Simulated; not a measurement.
# Run report: C$_{3}$H$_{8}$OSSi, molecular dynamics (part 1 of 2)

System: C$_{3}$H$_{8}$OSSi.
Method: UKS PBE0-D4/STO-3G.

One setting was made poor on purpose. It belongs to a series of runs on one base structure; here: dynamics from the start. Figures and captions count atoms from 1; the log counts them from 0 in places.

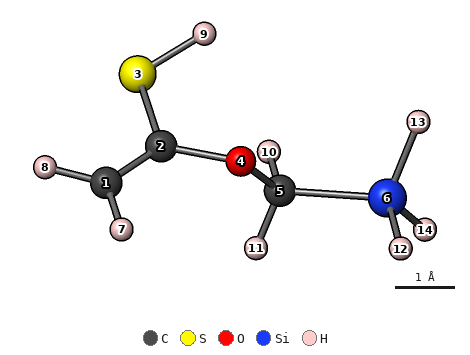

The structure as given in the input (ball-and-stick view, seen at a tilt; atoms are numbered from 1 in the order of the input). Bond lengths as drawn: C–C 1.34 Å, C–H 1.09 to 1.11 Å, C–O 1.42 to 1.47 Å, C–S 1.79 Å, C–Si 1.89 Å, H–S 1.36 Å and H–Si 1.44 Å.

**Input file**
```yaml
crystal:
  periodic: [false, false, false]
  atoms:
    - { symbol: C, position_ang: [-2.564251, 0.582319, -0.419788] }
    - { symbol: C, position_ang: [-1.314495, 0.868639, -0.025587] }
    - { symbol: S, position_ang: [-0.688851, 2.548235, -0.000753] }
    - { symbol: O, position_ang: [-0.473127, -0.171154, 0.454942] }
    - { symbol: C, position_ang: [0.750055, -0.264225, -0.363733] }
    - { symbol: Si, position_ang: [1.917188, -1.50879, 0.441823] }
    - { symbol: H, position_ang: [-2.902258, -0.452476, -0.496473] }
    - { symbol: H, position_ang: [-3.279942, 1.366854, -0.668521] }
    - { symbol: H, position_ang: [0.151995, 2.320321, 1.040251] }
    - { symbol: H, position_ang: [1.234273, 0.72707, -0.454495] }
    - { symbol: H, position_ang: [0.492891, -0.581838, -1.393533] }
    - { symbol: H, position_ang: [1.268187, -2.791402, 0.558575] }
    - { symbol: H, position_ang: [2.307206, -1.03764, 1.748187] }
    - { symbol: H, position_ang: [3.08843, -1.634913, -0.391895] }
magnetization:
  spin_polarized: true
basis:
  gaussian: { orbitals: STO-3G }
hamiltonian:
  xc: pbe0
  dispersion: d4
md:
  timestep: 0.25
  n_steps: 119
  ensemble: nvt_nose_hoover
  temperature: 1500.0
  initial_velocities: maxwell_boltzmann
  seed: 440295
  nose_hoover: { tau: 1.0, chain_length: 1 }
```

Launch command:
```bash
dft run input.yaml --threads 1 --pin off --max-ram 2048MiB --backend cpu --events-out ev --progress --plain --runs-dir out
```

**The program's output**
```
Engine: dft, aarch64-unknown-linux-gnu
Functional definition: PBE0
  parameter a = 0.25
  parameter kappa = 0.804
  parameter beta = 0.06672455060314922
  exchange = (1 - a)*pbe_x(kappa = kappa, mu = beta*pi^2/3) + a*exact_x
  correlation = pbe_c(beta = beta)
656 factors; integrals over basis functions are off by at most 1.1e-5 eV
mean field evaluation 1: about -23708.5740 eV, gradient 1.5e1 eV
mean field evaluation 2: about -23707.5938 eV, gradient 2.1e1 eV
mean field evaluation 4: about -23710.0880 eV, gradient 8.0e-1 eV
mean field evaluation 8: about -23710.0369 eV, gradient 2.4e-2 eV
mean field -23710.03695066 eV, -871.3277866965 hartree, gradient 3.1e-5 eV, S^2 0.000000; 0 other end points of the search recorded, 0 dependent functions left out
the calculation of the forces begins
reference -23710.03697093 eV, -871.3277874416 hartree; 32, 32 occupied and 14, 14 virtual orbitals, 656 factors
md step     0: t =     0.00 fs  T =  1500.0 K  F+E_penalty+E_count = -23710.32693803 eV  E_kin = 2.326680 eV  conserved = -23708.00025805 eV  (27 SCF iters)
these checks for a lower state are left out or cut short: starts, cluster_reference, orbital_swaps, neighbouring_geometries, increment
656 factors; integrals over basis functions are off by at most 1.2e-5 eV
mean field evaluation 16: about -23710.0773 eV, gradient 2.5e-3 eV
mean field -23710.02351705 eV, -871.3272930206 hartree, gradient 9.5e-6 eV, S^2 0.000000; 0 other end points of the search recorded, 0 dependent functions left out
the calculation of the forces begins
reference -23710.02353731 eV, -871.3272937651 hartree; 32, 32 occupied and 14, 14 virtual orbitals, 656 factors
md step     1: t =     0.25 fs  T =  1491.4 K  F+E_penalty+E_count = -23710.31339419 eV  E_kin = 2.313371 eV  conserved = -23708.00023238 eV  (32 SCF iters)
[... from here on the SCF iterations and repeated set-up lines of each step are left out, up to the last step ...]
md step     2: t =     0.50 fs  T =  1467.3 K  F+E_penalty+E_count = -23710.27353211 eV  E_kin = 2.275896 eV  conserved = -23708.00007049 eV  (31 SCF iters)
md step     3: t =     0.75 fs  T =  1432.0 K  F+E_penalty+E_count = -23710.20997514 eV  E_kin = 2.221218 eV  conserved = -23707.99977560 eV  (32 SCF iters)
md step     4: t =     1.00 fs  T =  1392.4 K  F+E_penalty+E_count = -23710.12721200 eV  E_kin = 2.159750 eV  conserved = -23707.99936928 eV  (32 SCF iters)
md step     5: t =     1.25 fs  T =  1356.1 K  F+E_penalty+E_count = -23710.03111907 eV  E_kin = 2.103536 eV  conserved = -23707.99889323 eV  (32 SCF iters)
md step     6: t =     1.50 fs  T =  1331.0 K  F+E_penalty+E_count = -23709.92827743 eV  E_kin = 2.064506 eV  conserved = -23707.99840502 eV  (31 SCF iters)
md step     7: t =     1.75 fs  T =  1323.6 K  F+E_penalty+E_count = -23709.82518375 eV  E_kin = 2.053115 eV  conserved = -23707.99797065 eV  (31 SCF iters)
md step     8: t =     2.00 fs  T =  1339.2 K  F+E_penalty+E_count = -23709.72744222 eV  E_kin = 2.077226 eV  conserved = -23707.99765381 eV  (31 SCF iters)
md step     9: t =     2.25 fs  T =  1380.2 K  F+E_penalty+E_count = -23709.63901284 eV  E_kin = 2.140918 eV  conserved = -23707.99749980 eV  (31 SCF iters)
md step    10: t =     2.50 fs  T =  1446.0 K  F+E_penalty+E_count = -23709.56161295 eV  E_kin = 2.242876 eV  conserved = -23707.99752701 eV  (30 SCF iters)
md step    11: t =     2.75 fs  T =  1530.8 K  F+E_penalty+E_count = -23709.49437918 eV  E_kin = 2.374436 eV  conserved = -23707.99771759 eV  (31 SCF iters)
md step    12: t =     3.00 fs  T =  1623.4 K  F+E_penalty+E_count = -23709.43394200 eV  E_kin = 2.518125 eV  conserved = -23707.99801466 eV  (31 SCF iters)
md step    13: t =     3.25 fs  T =  1707.4 K  F+E_penalty+E_count = -23709.37505997 eV  E_kin = 2.648406 eV  conserved = -23707.99834484 eV  (32 SCF iters)
md step    14: t =     3.50 fs  T =  1764.1 K  F+E_penalty+E_count = -23709.31177898 eV  E_kin = 2.736398 eV  conserved = -23707.99863159 eV  (32 SCF iters, 3 dispersion substeps)
md step    15: t =     3.75 fs  T =  1778.3 K  F+E_penalty+E_count = -23709.23889310 eV  E_kin = 2.758431 eV  conserved = -23707.99881718 eV  (32 SCF iters, 3 dispersion substeps)
md step    16: t =     4.00 fs  T =  1743.9 K  F+E_penalty+E_count = -23709.15322028 eV  E_kin = 2.704925 eV  conserved = -23707.99887650 eV  (32 SCF iters, 3 dispersion substeps)
md step    17: t =     4.25 fs  T =  1666.1 K  F+E_penalty+E_count = -23709.05420561 eV  E_kin = 2.584297 eV  conserved = -23707.99881372 eV  (28 SCF iters, 3 dispersion substeps)
md step    18: t =     4.50 fs  T =  1559.7 K  F+E_penalty+E_count = -23708.94368392 eV  E_kin = 2.419311 eV  conserved = -23707.99865486 eV  (31 SCF iters, 3 dispersion substeps)
md step    19: t =     4.75 fs  T =  1443.2 K  F+E_penalty+E_count = -23708.82503042 eV  E_kin = 2.238546 eV  conserved = -23707.99843363 eV  (32 SCF iters, 3 dispersion substeps)
md step    20: t =     5.00 fs  T =  1333.4 K  F+E_penalty+E_count = -23708.70216025 eV  E_kin = 2.068270 eV  conserved = -23707.99818155 eV  (32 SCF iters, 3 dispersion substeps)
md step    21: t =     5.25 fs  T =  1243.1 K  F+E_penalty+E_count = -23708.57874759 eV  E_kin = 1.928223 eV  conserved = -23707.99792319 eV  (32 SCF iters, 3 dispersion substeps)
md step    22: t =     5.50 fs  T =  1180.7 K  F+E_penalty+E_count = -23708.45780284 eV  E_kin = 1.831392 eV  conserved = -23707.99767600 eV  (32 SCF iters, 3 dispersion substeps)
md step    23: t =     5.75 fs  T =  1151.4 K  F+E_penalty+E_count = -23708.34155669 eV  E_kin = 1.785967 eV  conserved = -23707.99745260 eV  (32 SCF iters, 3 dispersion substeps)
md step    24: t =     6.00 fs  T =  1158.9 K  F+E_penalty+E_count = -23708.23152262 eV  E_kin = 1.797618 eV  conserved = -23707.99725826 eV  (26 SCF iters, 3 dispersion substeps)
md step    25: t =     6.25 fs  T =  1206.1 K  F+E_penalty+E_count = -23708.12864133 eV  E_kin = 1.870861 eV  conserved = -23707.99709753 eV  (26 SCF iters, 3 dispersion substeps)
md step    26: t =     6.50 fs  T =  1295.0 K  F+E_penalty+E_count = -23708.03342080 eV  E_kin = 2.008739 eV  conserved = -23707.99697172 eV  (32 SCF iters, 3 dispersion substeps)
md step    27: t =     6.75 fs  T =  1424.9 K  F+E_penalty+E_count = -23707.94605672 eV  E_kin = 2.210164 eV  conserved = -23707.99687859 eV  (32 SCF iters, 3 dispersion substeps)
md step    28: t =     7.00 fs  T =  1588.9 K  F+E_penalty+E_count = -23707.86653870 eV  E_kin = 2.464625 eV  conserved = -23707.99681301 eV  (32 SCF iters, 3 dispersion substeps)
md step    29: t =     7.25 fs  T =  1770.0 K  F+E_penalty+E_count = -23707.79477070 eV  E_kin = 2.745483 eV  conserved = -23707.99676629 eV  (31 SCF iters, 3 dispersion substeps)
md step    30: t =     7.50 fs  T =  1938.2 K  F+E_penalty+E_count = -23707.73074403 eV  E_kin = 3.006430 eV  conserved = -23707.99672875 eV  (31 SCF iters, 3 dispersion substeps)
md step    31: t =     7.75 fs  T =  2055.6 K  F+E_penalty+E_count = -23707.67475408 eV  E_kin = 3.188549 eV  conserved = -23707.99669211 eV  (31 SCF iters, 3 dispersion substeps)
md step    32: t =     8.00 fs  T =  2089.8 K  F+E_penalty+E_count = -23707.62757203 eV  E_kin = 3.241501 eV  conserved = -23707.99665456 eV  (31 SCF iters, 3 dispersion substeps)
md step    33: t =     8.25 fs  T =  2030.0 K  F+E_penalty+E_count = -23707.59041102 eV  E_kin = 3.148795 eV  conserved = -23707.99662268 eV  (31 SCF iters, 3 dispersion substeps)
md step    34: t =     8.50 fs  T =  1893.6 K  F+E_penalty+E_count = -23707.56461256 eV  E_kin = 2.937225 eV  conserved = -23707.99661347 eV  (31 SCF iters, 3 dispersion substeps)
md step    35: t =     8.75 fs  T =  1716.1 K  F+E_penalty+E_count = -23707.55116604 eV  E_kin = 2.661809 eV  conserved = -23707.99664302 eV  (31 SCF iters, 3 dispersion substeps)
md step    36: t =     9.00 fs  T =  1534.2 K  F+E_penalty+E_count = -23707.55033317 eV  E_kin = 2.379720 eV  conserved = -23707.99672247 eV  (29 SCF iters, 3 dispersion substeps)
md step    37: t =     9.25 fs  T =  1374.7 K  F+E_penalty+E_count = -23707.56153113 eV  E_kin = 2.132295 eV  conserved = -23707.99685566 eV  (32 SCF iters, 3 dispersion substeps)
md step    38: t =     9.50 fs  T =  1251.6 K  F+E_penalty+E_count = -23707.58344135 eV  E_kin = 1.941305 eV  conserved = -23707.99703705 eV  (31 SCF iters, 3 dispersion substeps)
md step    39: t =     9.75 fs  T =  1169.5 K  F+E_penalty+E_count = -23707.61421664 eV  E_kin = 1.814021 eV  conserved = -23707.99725552 eV  (32 SCF iters, 3 dispersion substeps)
md step    40: t =    10.00 fs  T =  1128.2 K  F+E_penalty+E_count = -23707.65166535 eV  E_kin = 1.749969 eV  conserved = -23707.99749479 eV  (32 SCF iters, 3 dispersion substeps)
md step    41: t =    10.25 fs  T =  1125.5 K  F+E_penalty+E_count = -23707.69337325 eV  E_kin = 1.745792 eV  conserved = -23707.99773479 eV  (32 SCF iters, 3 dispersion substeps)
md step    42: t =    10.50 fs  T =  1158.9 K  F+E_penalty+E_count = -23707.73677666 eV  E_kin = 1.797547 eV  conserved = -23707.99795448 eV  (32 SCF iters, 3 dispersion substeps)
md step    43: t =    10.75 fs  T =  1225.5 K  F+E_penalty+E_count = -23707.77922450 eV  E_kin = 1.900870 eV  conserved = -23707.99812901 eV  (32 SCF iters, 3 dispersion substeps)
md step    44: t =    11.00 fs  T =  1321.4 K  F+E_penalty+E_count = -23707.81810103 eV  E_kin = 2.049574 eV  conserved = -23707.99823317 eV  (32 SCF iters, 3 dispersion substeps)
md step    45: t =    11.25 fs  T =  1439.7 K  F+E_penalty+E_count = -23707.85106360 eV  E_kin = 2.233190 eV  conserved = -23707.99824531 eV  (32 SCF iters, 3 dispersion substeps)
md step    46: t =    11.50 fs  T =  1569.4 K  F+E_penalty+E_count = -23707.87642579 eV  E_kin = 2.434375 eV  conserved = -23707.99815128 eV  (33 SCF iters, 3 dispersion substeps)
md step    47: t =    11.75 fs  T =  1694.2 K  F+E_penalty+E_count = -23707.89364313 eV  E_kin = 2.627873 eV  conserved = -23707.99795625 eV  (32 SCF iters, 3 dispersion substeps)
md step    48: t =    12.00 fs  T =  1794.3 K  F+E_penalty+E_count = -23707.90370399 eV  E_kin = 2.783201 eV  conserved = -23707.99768916 eV  (32 SCF iters, 3 dispersion substeps)
md step    49: t =    12.25 fs  T =  1851.6 K  F+E_penalty+E_count = -23707.90914567 eV  E_kin = 2.872039 eV  conserved = -23707.99740663 eV  (33 SCF iters, 3 dispersion substeps)
md step    50: t =    12.50 fs  T =  1855.4 K  F+E_penalty+E_count = -23707.91346347 eV  E_kin = 2.877952 eV  conserved = -23707.99717939 eV  (32 SCF iters, 3 dispersion substeps)
md step    51: t =    12.75 fs  T =  1807.0 K  F+E_penalty+E_count = -23707.92002347 eV  E_kin = 2.802878 eV  conserved = -23707.99706848 eV  (31 SCF iters, 3 dispersion substeps)
md step    52: t =    13.00 fs  T =  1718.7 K  F+E_penalty+E_count = -23707.93096037 eV  E_kin = 2.665890 eV  conserved = -23707.99709937 eV  (32 SCF iters, 3 dispersion substeps)
md step    53: t =    13.25 fs  T =  1608.6 K  F+E_penalty+E_count = -23707.94661887 eV  E_kin = 2.495192 eV  conserved = -23707.99725569 eV  (32 SCF iters, 3 dispersion substeps)
md step    54: t =    13.50 fs  T =  1494.8 K  F+E_penalty+E_count = -23707.96573257 eV  E_kin = 2.318681 eV  conserved = -23707.99749060 eV  (31 SCF iters, 3 dispersion substeps)
md step    55: t =    13.75 fs  T =  1391.2 K  F+E_penalty+E_count = -23707.98609756 eV  E_kin = 2.157894 eV  conserved = -23707.99774712 eV  (29 SCF iters, 3 dispersion substeps)
md step    56: t =    14.00 fs  T =  1306.5 K  F+E_penalty+E_count = -23708.00532709 eV  E_kin = 2.026492 eV  conserved = -23707.99797744 eV  (32 SCF iters, 3 dispersion substeps)
md step    57: t =    14.25 fs  T =  1245.4 K  F+E_penalty+E_count = -23708.02139033 eV  E_kin = 1.931693 eV  conserved = -23707.99815005 eV  (32 SCF iters, 3 dispersion substeps)
md step    58: t =    14.50 fs  T =  1209.9 K  F+E_penalty+E_count = -23708.03286189 eV  E_kin = 1.876631 eV  conserved = -23707.99824989 eV  (32 SCF iters, 3 dispersion substeps)
md step    59: t =    14.75 fs  T =  1200.6 K  F+E_penalty+E_count = -23708.03894622 eV  E_kin = 1.862327 eV  conserved = -23707.99827667 eV  (32 SCF iters, 3 dispersion substeps)
md step    60: t =    15.00 fs  T =  1217.7 K  F+E_penalty+E_count = -23708.03937245 eV  E_kin = 1.888818 eV  conserved = -23707.99823701 eV  (32 SCF iters, 3 dispersion substeps)
md step    61: t =    15.25 fs  T =  1260.6 K  F+E_penalty+E_count = -23708.03425574 eV  E_kin = 1.955336 eV  conserved = -23707.99814399 eV  (32 SCF iters, 3 dispersion substeps)
md step    62: t =    15.50 fs  T =  1327.8 K  F+E_penalty+E_count = -23708.02396254 eV  E_kin = 2.059599 eV  conserved = -23707.99801230 eV  (32 SCF iters, 3 dispersion substeps)
md step    63: t =    15.75 fs  T =  1416.0 K  F+E_penalty+E_count = -23708.00901202 eV  E_kin = 2.196311 eV  conserved = -23707.99785797 eV  (32 SCF iters, 3 dispersion substeps)
md step    64: t =    16.00 fs  T =  1518.4 K  F+E_penalty+E_count = -23707.99001512 eV  E_kin = 2.355233 eV  conserved = -23707.99769479 eV  (32 SCF iters, 3 dispersion substeps)
md step    65: t =    16.25 fs  T =  1624.4 K  F+E_penalty+E_count = -23707.96766208 eV  E_kin = 2.519658 eV  conserved = -23707.99753620 eV  (31 SCF iters, 3 dispersion substeps)
md step    66: t =    16.50 fs  T =  1719.3 K  F+E_penalty+E_count = -23707.94274404 eV  E_kin = 2.666807 eV  conserved = -23707.99739247 eV  (32 SCF iters, 3 dispersion substeps)
md step    67: t =    16.75 fs  T =  1786.8 K  F+E_penalty+E_count = -23707.91620084 eV  E_kin = 2.771550 eV  conserved = -23707.99726969 eV  (32 SCF iters, 3 dispersion substeps)
md step    68: t =    17.00 fs  T =  1813.8 K  F+E_penalty+E_count = -23707.88916733 eV  E_kin = 2.813393 eV  conserved = -23707.99717092 eV  (32 SCF iters, 3 dispersion substeps)
md step    69: t =    17.25 fs  T =  1794.8 K  F+E_penalty+E_count = -23707.86297940 eV  E_kin = 2.783924 eV  conserved = -23707.99709709 eV  (32 SCF iters, 3 dispersion substeps)
md step    70: t =    17.50 fs  T =  1734.5 K  F+E_penalty+E_count = -23707.83911099 eV  E_kin = 2.690361 eV  conserved = -23707.99704490 eV  (32 SCF iters, 3 dispersion substeps)
md step    71: t =    17.75 fs  T =  1645.8 K  F+E_penalty+E_count = -23707.81905530 eV  E_kin = 2.552811 eV  conserved = -23707.99701123 eV  (32 SCF iters, 3 dispersion substeps)
md step    72: t =    18.00 fs  T =  1545.4 K  F+E_penalty+E_count = -23707.80417626 eV  E_kin = 2.397101 eV  conserved = -23707.99699391 eV  (32 SCF iters, 3 dispersion substeps)
md step    73: t =    18.25 fs  T =  1448.9 K  F+E_penalty+E_count = -23707.79558070 eV  E_kin = 2.247459 eV  conserved = -23707.99699201 eV  (32 SCF iters, 3 dispersion substeps)
md step    74: t =    18.50 fs  T =  1368.2 K  F+E_penalty+E_count = -23707.79404005 eV  E_kin = 2.122214 eV  conserved = -23707.99700674 eV  (28 SCF iters, 3 dispersion substeps)
md step    75: t =    18.75 fs  T =  1310.6 K  F+E_penalty+E_count = -23707.79995553 eV  E_kin = 2.032924 eV  conserved = -23707.99703942 eV  (32 SCF iters, 3 dispersion substeps)
md step    76: t =    19.00 fs  T =  1280.1 K  F+E_penalty+E_count = -23707.81334828 eV  E_kin = 1.985525 eV  conserved = -23707.99709240 eV  (32 SCF iters, 3 dispersion substeps)
md step    77: t =    19.25 fs  T =  1277.7 K  F+E_penalty+E_count = -23707.83384053 eV  E_kin = 1.981927 eV  conserved = -23707.99716620 eV  (33 SCF iters, 3 dispersion substeps)
md step    78: t =    19.50 fs  T =  1303.0 K  F+E_penalty+E_count = -23707.86061837 eV  E_kin = 2.021047 eV  conserved = -23707.99726239 eV  (33 SCF iters, 3 dispersion substeps)
md step    79: t =    19.75 fs  T =  1353.2 K  F+E_penalty+E_count = -23707.89236309 eV  E_kin = 2.098913 eV  conserved = -23707.99738072 eV  (33 SCF iters, 3 dispersion substeps)
md step    80: t =    20.00 fs  T =  1423.4 K  F+E_penalty+E_count = -23707.92717914 eV  E_kin = 2.207939 eV  conserved = -23707.99751855 eV  (32 SCF iters, 3 dispersion substeps)
md step    81: t =    20.25 fs  T =  1505.9 K  F+E_penalty+E_count = -23707.96256220 eV  E_kin = 2.335874 eV  conserved = -23707.99767014 eV  (32 SCF iters, 3 dispersion substeps)
md step    82: t =    20.50 fs  T =  1589.4 K  F+E_penalty+E_count = -23707.99547526 eV  E_kin = 2.465376 eV  conserved = -23707.99782497 eV  (32 SCF iters, 3 dispersion substeps)
md step    83: t =    20.75 fs  T =  1660.4 K  F+E_penalty+E_count = -23708.02260720 eV  E_kin = 2.575406 eV  conserved = -23707.99796791 eV  (33 SCF iters, 3 dispersion substeps)
md step    84: t =    21.00 fs  T =  1705.3 K  F+E_penalty+E_count = -23708.04084491 eV  E_kin = 2.645194 eV  conserved = -23707.99807896 eV  (33 SCF iters, 3 dispersion substeps)
md step    85: t =    21.25 fs  T =  1714.9 K  F+E_penalty+E_count = -23708.04790741 eV  E_kin = 2.660057 eV  conserved = -23707.99813519 eV  (33 SCF iters, 3 dispersion substeps)
md step    86: t =    21.50 fs  T =  1686.9 K  F+E_penalty+E_count = -23708.04298043 eV  E_kin = 2.616509 eV  conserved = -23707.99811224 eV  (33 SCF iters, 3 dispersion substeps)
md step    87: t =    21.75 fs  T =  1627.1 K  F+E_penalty+E_count = -23708.02714825 eV  E_kin = 2.523787 eV  conserved = -23707.99799317 eV  (32 SCF iters, 3 dispersion substeps)
md step    88: t =    22.00 fs  T =  1547.8 K  F+E_penalty+E_count = -23708.00345501 eV  E_kin = 2.400850 eV  conserved = -23707.99777434 eV  (31 SCF iters, 3 dispersion substeps)
md step    89: t =    22.25 fs  T =  1463.9 K  F+E_penalty+E_count = -23707.97657586 eV  E_kin = 2.270698 eV  conserved = -23707.99747168 eV  (31 SCF iters, 3 dispersion substeps)
md step    90: t =    22.50 fs  T =  1389.3 K  F+E_penalty+E_count = -23707.95219558 eV  E_kin = 2.155020 eV  conserved = -23707.99712290 eV  (31 SCF iters, 3 dispersion substeps)
md step    91: t =    22.75 fs  T =  1335.2 K  F+E_penalty+E_count = -23707.93623739 eV  E_kin = 2.071027 eV  conserved = -23707.99678029 eV  (31 SCF iters, 3 dispersion substeps)
md step    92: t =    23.00 fs  T =  1309.0 K  F+E_penalty+E_count = -23707.93407925 eV  E_kin = 2.030487 eV  conserved = -23707.99651520 eV  (29 SCF iters, 3 dispersion substeps)
md step    93: t =    23.25 fs  T =  1315.1 K  F+E_penalty+E_count = -23707.94977227 eV  E_kin = 2.039839 eV  conserved = -23707.99638355 eV  (32 SCF iters, 3 dispersion substeps)
```

The PBE0-D4/STO-3G dynamics run behind this (14 atoms in its input) took 9.6 min of wall time on one thread of Arm Neoverse V2, with a peak memory of 0.16 GiB. The host was shared, so the time is rough. The program was a development build.
